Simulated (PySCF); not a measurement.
## Run report: C₇H₁₆N₂Si, geometry relaxation (part 1 of 3)

System: C₇H₁₆N₂Si.
Method: PBE0-D3(BJ)/def2-SVP geometry optimisation, gas phase (PySCF 2.14.0).

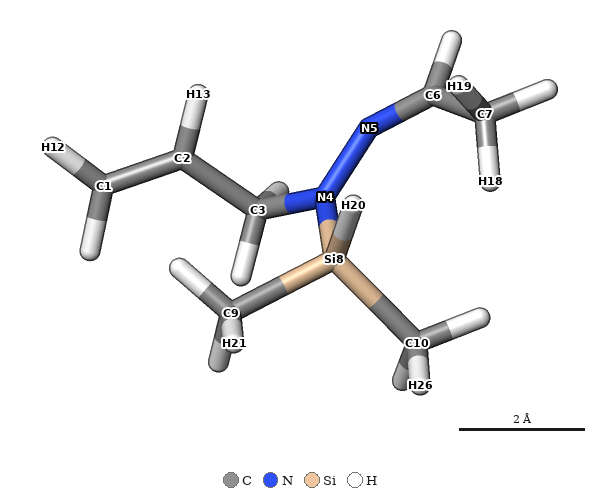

**Figure 1.** The input geometry (stick view, seen at a tilt; atoms are numbered from 1 in the order of the input).

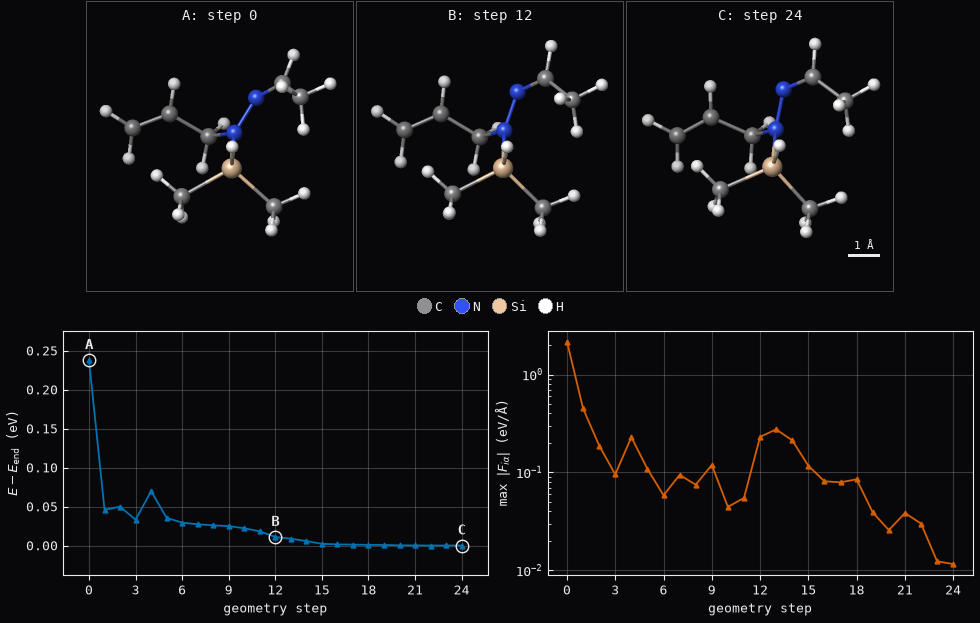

**Figure 2.** Frames of the relaxation (ball-and-stick view, seen at a tilt) above the curves, on which the letters mark them (steps are counted from 0).

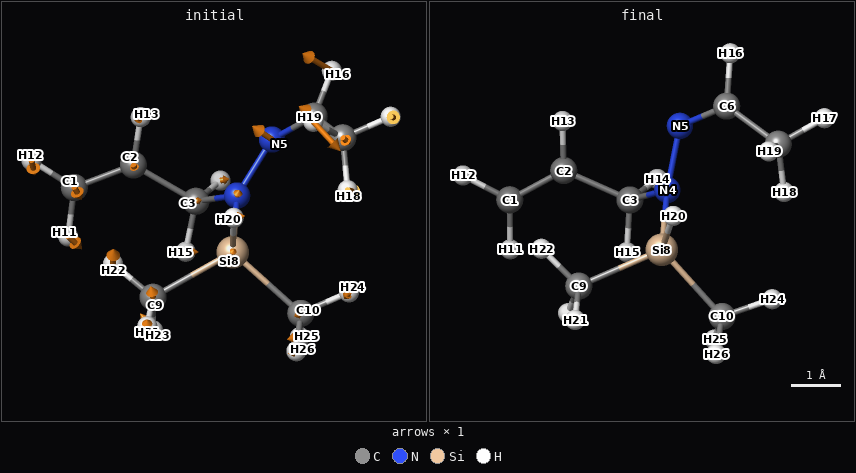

**Figure 3.** Before (left) and after (right) the relaxation, at one scale (ball-and-stick view, seen at a tilt). The orange arrows give the displacements, at true length. The largest move after the best rigid fit is that of H16, 1.06 Å. Largest moves by element: H 1.06 Å, N 0.65 Å, C 0.53 Å, Si 0.10 Å. Among the contacts that change: C3–N4 1.410 → 1.459 Å, C1–H12 1.063 → 1.093 Å, C6–H16 1.073 → 1.098 Å, C3–H14 1.081 → 1.105 Å. Among the angles that change: N4–N5–C6 130.2° → 122.1°, N5–C6–C7 133.5° → 129.3°, N5–N4–Si8 130.3° → 126.5°. Over 24 geometry steps the energy falls by 0.238 eV. Largest force component: 2.2 eV/Å at the start, 0.012 eV/Å at the end. (Atoms are counted from 1 in the order of the input.)

The input and output of the run follow.

**The input**
```
{"job": {"xc": "PBE0", "basis": "def2-SVP", "d3": "d3bj", "grid": 1, "shake": 0.01, "kind": "geom"}, "charge": 0, "multiplicity": 1}
C      3.196250    -0.860360     1.450500
C      2.119790    -1.288270     0.784230
C      1.560060    -0.676570    -0.477030
N      0.160010    -0.522630    -0.411370
N     -0.443510    -1.695800    -0.779880
C     -1.665500    -1.989210    -0.867600
C     -2.920100    -1.232950    -0.617070
Si    -0.535480     0.968600     0.221310
C      0.784850     1.903190     1.214250
C     -1.137240     2.092390    -1.184420
H      3.721230     0.024120     1.119640
H      3.540090    -1.309750     2.350150
H      1.549740    -2.140450     1.120890
H      1.781610    -1.341350    -1.300500
H      2.037590     0.282590    -0.661750
H     -1.800980    -3.007620    -1.177320
H     -3.733200    -1.660680    -1.202880
H     -2.837150    -0.177930    -0.879490
H     -3.206190    -1.295420     0.438190
H     -1.654550     0.642570     1.173050
H      0.321780     2.728100     1.722200
H      1.284750     1.240510     1.914020
H      1.559980     2.323800     0.525580
H     -1.945850     1.662210    -1.783090
H     -0.305860     2.296310    -1.881210
H     -1.500320     3.059180    -0.807140
```

The first line tells a small driver script what to run in PySCF; the rest is the geometry in Å.

Launch command:
```bash
OMP_NUM_THREADS=1 python <driver script> task.json out
```

**What the program printed**
```
step   0  E = -674.39459553  max force = 0.042133
step   1  E = -674.40165341  max force = 0.008751
step   2  E = -674.40150169  max force = 0.003661
step   3  E = -674.40211872  max force = 0.001858
step   4  E = -674.40077255  max force = 0.004467
step   5  E = -674.40202878  max force = 0.002108
step   6  E = -674.40225676  max force = 0.001138
step   7  E = -674.40233258  max force = 0.001835
step   8  E = -674.40238414  max force = 0.001459
step   9  E = -674.40242006  max force = 0.002316
step  10  E = -674.40252086  max force = 0.000866
step  11  E = -674.40266508  max force = 0.001070
step  12  E = -674.40293169  max force = 0.004490
step  13  E = -674.40301395  max force = 0.005354
step  14  E = -674.40312598  max force = 0.004135
step  15  E = -674.40325532  max force = 0.002273
step  16  E = -674.40327998  max force = 0.001582
step  17  E = -674.40329222  max force = 0.001542
step  18  E = -674.40330363  max force = 0.001655
step  19  E = -674.40330825  max force = 0.000760
step  20  E = -674.40332413  max force = 0.000502
step  21  E = -674.40332883  max force = 0.000749
step  22  E = -674.40333637  max force = 0.000585
step  23  E = -674.40333161  max force = 0.000242
step  24  E = -674.40333538  max force = 0.000226
optimisation converged
```

**Trajectory as extended XYZ (Å, eV, eV/Å), 25 frames, from step=0 to step=24**
```
26
Properties=species:S:1:pos:R:3:forces:R:3 step=0 energy=-18351.21167
C     3.1963   -0.8604    1.4505   -0.9198   0.2498  -0.8662
C     2.1198   -1.2883    0.7842    0.4856   0.4616  -0.2215
C     1.5601   -0.6766   -0.4770    1.3780  -0.1290   1.0020
N     0.1600   -0.5226   -0.4114   -2.1665  -0.7308  -0.3638
N    -0.4435   -1.6958   -0.7799    1.5918   0.6001   0.2551
C    -1.6655   -1.9892   -0.8676   -0.6310   0.3927   0.1164
C    -2.9201   -1.2329   -0.6171    0.0859   0.2020   0.1224
Si   -0.5355    0.9686    0.2213   -0.1844   0.7438   0.2781
C     0.7849    1.9032    1.2143    0.3940  -0.4924  -1.5861
C    -1.1372    2.0924   -1.1844    0.1972  -0.0735   0.1451
H     3.7212    0.0241    1.1196    0.3628   0.4039  -0.2094
H     3.5401   -1.3097    2.3502    0.3508  -0.6188   0.9367
H     1.5497   -2.1404    1.1209   -0.2425  -0.5689   0.2740
H     1.7816   -1.3414   -1.3005    0.1976  -0.3141  -0.6520
H     2.0376    0.2826   -0.6617    0.3215   0.3965  -0.1971
H    -1.8010   -3.0076   -1.1773   -0.2052  -0.9360  -0.3076
H    -3.7332   -1.6607   -1.2029   -0.2469  -0.1414  -0.1819
H    -2.8371   -0.1779   -0.8795   -0.0170   0.3338  -0.0237
H    -3.2062   -1.2954    0.4382   -0.1257   0.0406   0.2379
H    -1.6545    0.6426    1.1730    0.0947  -0.0015  -0.2125
H     0.3218    2.7281    1.7222   -0.4025   0.6993   0.5527
H     1.2848    1.2405    1.9140    0.1620  -0.1929   0.4021
H     1.5600    2.3238    0.5256   -0.3555  -0.1891   0.3642
H    -1.9459    1.6622   -1.7831   -0.1615  -0.1885  -0.0720
H    -0.3059    2.2963   -1.8812    0.0167  -0.0189   0.0910
H    -1.5003    3.0592   -0.8071    0.0200   0.0717   0.1160
26
Properties=species:S:1:pos:R:3:forces:R:3 step=1 energy=-18351.40372
C     3.1829   -0.8547    1.4932    0.1059   0.0340   0.1883
C     2.1370   -1.3115    0.8070   -0.1472  -0.0661   0.0717
C     1.5841   -0.6886   -0.4352   -0.3528   0.0244  -0.1564
N     0.1139   -0.5541   -0.4050    0.4500  -0.0480   0.0173
N    -0.4482   -1.7185   -0.7772   -0.1385  -0.0505   0.0553
C    -1.6942   -1.9783   -0.9003    0.1070  -0.1572  -0.0770
C    -2.9237   -1.1477   -0.6986   -0.0620  -0.0373   0.0044
Si   -0.5701    0.9832    0.1880   -0.0229   0.0216   0.0617
C     0.6828    1.8130    1.3148   -0.1525   0.0524   0.1105
C    -0.9797    2.1303   -1.2429   -0.0329   0.0256  -0.0612
H     3.7201    0.0467    1.1762    0.0023  -0.0195   0.0032
H     3.5406   -1.3438    2.4081   -0.0370   0.0105  -0.1535
H     1.5932   -2.2041    1.1441    0.0630   0.0094  -0.0265
H     1.8144   -1.3287   -1.3050   -0.0048   0.0572   0.0450
H     2.0542    0.2901   -0.6214   -0.0146   0.0225   0.0137
H    -1.8712   -3.0187   -1.2148   -0.0086   0.0958   0.0229
H    -3.7433   -1.5596   -1.3069    0.0208   0.0137   0.0072
H    -2.7954   -0.0944   -0.9819    0.0157   0.0343  -0.0100
H    -3.2584   -1.1696    0.3523   -0.0085   0.0348  -0.0136
H    -1.7982    0.6919    0.9871    0.0827   0.0285  -0.0041
H     0.1924    2.6663    1.8217    0.0716  -0.1288  -0.0796
H     1.0576    1.1197    2.0821   -0.0556   0.0075   0.0106
H     1.5515    2.2044    0.7719    0.0885   0.0636  -0.1041
H    -1.7486    1.7158   -1.9143    0.0362  -0.0136   0.0334
H    -0.0748    2.3068   -1.8481   -0.0193  -0.0012   0.0188
H    -1.3408    3.1073   -0.8819    0.0134  -0.0135   0.0219
26
Properties=species:S:1:pos:R:3:forces:R:3 step=2 energy=-18351.39959
C     3.2204   -0.8729    1.4999    0.0304   0.0195  -0.0068
C     2.1647   -1.3224    0.8210   -0.0077  -0.0587   0.0042
C     1.5698   -0.6884   -0.3990   -0.1830  -0.0927   0.0251
N     0.1075   -0.5833   -0.3300    0.0588   0.1854  -0.1271
N    -0.4661   -1.7530   -0.6735    0.1060  -0.1883   0.1799
C    -1.7082   -1.9853   -0.8644    0.0772   0.1528   0.0076
C    -2.8964   -1.0718   -0.8434   -0.0920  -0.0530   0.1231
Si   -0.5709    0.9603    0.2568   -0.0487  -0.0396  -0.1136
C     0.7215    1.8446    1.2871    0.0413   0.0084  -0.0092
C    -1.0751    2.0604   -1.1801   -0.0025   0.0925  -0.0203
H     3.7439    0.0459    1.2127   -0.0150  -0.0021  -0.0289
H     3.6154   -1.4092    2.3670   -0.0276   0.0030   0.0101
H     1.6571   -2.2415    1.1381    0.0121  -0.0132  -0.0159
H     1.7929   -1.3093   -1.2820    0.0630   0.0140  -0.0057
H     2.0120    0.3041   -0.5821   -0.0036  -0.0241   0.0137
H    -1.9158   -3.0393   -1.0944    0.0220   0.0322  -0.0646
H    -3.6927   -1.4984   -1.4709   -0.0003   0.0160   0.0005
H    -2.6783   -0.0632   -1.2225    0.0316  -0.0760   0.0192
H    -3.3096   -0.9581    0.1727   -0.0305   0.0022  -0.0202
H    -1.7448    0.6779    1.1286   -0.0482  -0.0478   0.0157
H     0.2440    2.7028    1.7877    0.0042  -0.0106  -0.0118
H     1.1424    1.1832    2.0579   -0.0114   0.0029   0.0142
H     1.5548    2.2335    0.6810   -0.0294  -0.0009   0.0013
H    -1.8699    1.6120   -1.7954    0.0473   0.0649   0.0041
H    -0.2077    2.2354   -1.8368    0.0048   0.0080   0.0051
H    -1.4331    3.0396   -0.8228    0.0012   0.0051   0.0001
26
Properties=species:S:1:pos:R:3:forces:R:3 step=3 energy=-18351.41639
C     3.1920   -0.8951    1.5055   -0.0094  -0.0075  -0.0408
C     2.1392   -1.3348    0.8150    0.0568   0.0241  -0.0230
C     1.5679   -0.6825   -0.4074   -0.0453   0.0357   0.0510
N     0.1108   -0.5583   -0.3559    0.0077   0.0163  -0.0463
N    -0.4490   -1.7356   -0.6986   -0.0646   0.0066   0.0435
C    -1.6892   -1.9911   -0.8677   -0.0161  -0.0147   0.0068
C    -2.9186   -1.1380   -0.7700    0.0485   0.0412   0.0326
Si   -0.5686    0.9900    0.2212   -0.0232  -0.0354  -0.0905
C     0.7108    1.8562    1.2805    0.0955  -0.0131  -0.0340
C    -1.0277    2.1194   -1.2108    0.0015  -0.0009   0.0129
H     3.7224    0.0218    1.2258   -0.0126   0.0020  -0.0165
H     3.5773   -1.4408    2.3694   -0.0033  -0.0093   0.0539
H     1.6244   -2.2545    1.1167   -0.0013  -0.0140  -0.0107
H     1.7998   -1.2986   -1.2909    0.0380   0.0068  -0.0277
H     2.0234    0.3062   -0.5765    0.0311  -0.0166   0.0336
H    -1.8646   -3.0371   -1.1495   -0.0078  -0.0389   0.0049
H    -3.7087   -1.5650   -1.4044    0.0016   0.0031  -0.0079
H    -2.7508   -0.1032   -1.0992    0.0117   0.0376   0.0007
H    -3.3157   -1.0951    0.2576    0.0112  -0.0027   0.0066
H    -1.7597    0.7100    1.0702   -0.0500  -0.0369  -0.0004
H     0.2313    2.7144    1.7751   -0.0179   0.0411   0.0150
H     1.1092    1.1873    2.0566    0.0066   0.0028   0.0106
H     1.5583    2.2420    0.6901   -0.0501  -0.0207   0.0329
H    -1.8128    1.6941   -1.8520   -0.0202  -0.0052  -0.0217
H    -0.1432    2.2944   -1.8438    0.0114   0.0042   0.0017
H    -1.3803    3.0971   -0.8441    0.0005  -0.0055   0.0128
26
Properties=species:S:1:pos:R:3:forces:R:3 step=4 energy=-18351.37975
C     3.1618   -0.8894    1.5207   -0.0267  -0.0019  -0.0297
C     2.1380   -1.3463    0.7991    0.0398   0.0198  -0.0004
C     1.5847   -0.6830   -0.4253   -0.0703  -0.0880  -0.0434
N     0.1260   -0.5821   -0.4095   -0.0682   0.0300   0.0985
N    -0.4355   -1.7569   -0.7557    0.1825  -0.0833  -0.1397
C    -1.6841   -1.9916   -0.8812   -0.0283   0.2297   0.1066
C    -2.8525   -1.0792   -0.6568   -0.1709  -0.1943  -0.2007
Si   -0.5887    0.9514    0.1615    0.0190   0.0907   0.1557
C     0.6478    1.8173    1.2731    0.0482  -0.0018  -0.0211
C    -1.0144    2.1066   -1.2615    0.0060  -0.0302   0.0037
H     3.6693    0.0445    1.2556    0.0116   0.0031   0.0239
H     3.5369   -1.4289    2.3937    0.0102  -0.0070   0.0170
H     1.6378   -2.2831    1.0720   -0.0041  -0.0050   0.0011
H     1.8575   -1.2783   -1.3119   -0.0020  -0.0042  -0.0464
H     2.0298    0.3150   -0.5624    0.0012  -0.0045   0.0213
H    -1.9109   -3.0142   -1.2099    0.0223  -0.0095   0.0738
H    -3.7022   -1.4169   -1.2675   -0.0326  -0.0055  -0.0217
H    -2.6376   -0.0369   -0.9315   -0.0973  -0.0839  -0.0522
H    -3.1868   -1.0792    0.3938    0.0167  -0.0139  -0.0260
H    -1.8048    0.6376    0.9673    0.1604   0.1383   0.0608
H     0.1422    2.6635    1.7634   -0.0124   0.0330   0.0107
H     1.0304    1.1436    2.0533    0.0028   0.0030  -0.0007
H     1.5061    2.2215    0.7140   -0.0018   0.0002   0.0203
H    -1.7727    1.6905   -1.9399   -0.0184  -0.0098  -0.0304
H    -0.1105    2.3065   -1.8591    0.0069   0.0027   0.0009
H    -1.3894    3.0710   -0.8822    0.0054  -0.0076   0.0179
26
Properties=species:S:1:pos:R:3:forces:R:3 step=5 energy=-18351.41394
C     3.1843   -0.8845    1.5109   -0.0026  -0.0089  -0.0217
C     2.1445   -1.3393    0.8113    0.0386   0.0125  -0.0106
C     1.5776   -0.6882   -0.4132   -0.0884  -0.0523  -0.0027
N     0.1188   -0.5791   -0.3768   -0.0096   0.0604   0.0097
N    -0.4438   -1.7539   -0.7209    0.0814  -0.0611  -0.0300
C    -1.6894   -1.9896   -0.8740   -0.0308   0.1084   0.0486
C    -2.8790   -1.0889   -0.7277   -0.0744  -0.0968  -0.0572
Si   -0.5815    0.9600    0.1972   -0.0044   0.0343   0.0344
C     0.6781    1.8321    1.2772    0.0429  -0.0107  -0.0084
C    -1.0323    2.1004   -1.2296    0.0081  -0.0076   0.0043
H     3.6980    0.0416    1.2305    0.0051   0.0006   0.0083
H     3.5716   -1.4218    2.3800   -0.0049   0.0022   0.0244
H     1.6396   -2.2674    1.1049    0.0023  -0.0074  -0.0068
H     1.8295   -1.2973   -1.2966    0.0142   0.0073  -0.0316
H     2.0255    0.3056   -0.5713    0.0138  -0.0074   0.0248
H    -1.8993   -3.0252   -1.1722    0.0094  -0.0070   0.0340
H    -3.7014   -1.4670   -1.3520   -0.0138   0.0034  -0.0171
H    -2.6732   -0.0550   -1.0380   -0.0350  -0.0299  -0.0191
H    -3.2496   -1.0527    0.3101    0.0082  -0.0118  -0.0162
H    -1.7822    0.6598    1.0295    0.0574   0.0438   0.0180
H     0.1842    2.6834    1.7711   -0.0083   0.0248   0.0055
H     1.0744    1.1632    2.0547    0.0014   0.0047   0.0036
H     1.5270    2.2292    0.6991   -0.0108  -0.0022   0.0120
H    -1.8054    1.6775   -1.8869   -0.0117   0.0009  -0.0240
H    -0.1406    2.2898   -1.8484    0.0072   0.0052   0.0033
H    -1.3974    3.0707   -0.8556    0.0047  -0.0053   0.0143
```

Run time: the PBE0-D3(BJ)/def2-SVP geometry optimisation behind this (26 atoms in its input) took 11 min of wall time on one thread of Arm Neoverse V2, with a peak memory of 1 GiB. The host was shared, so the time is rough.
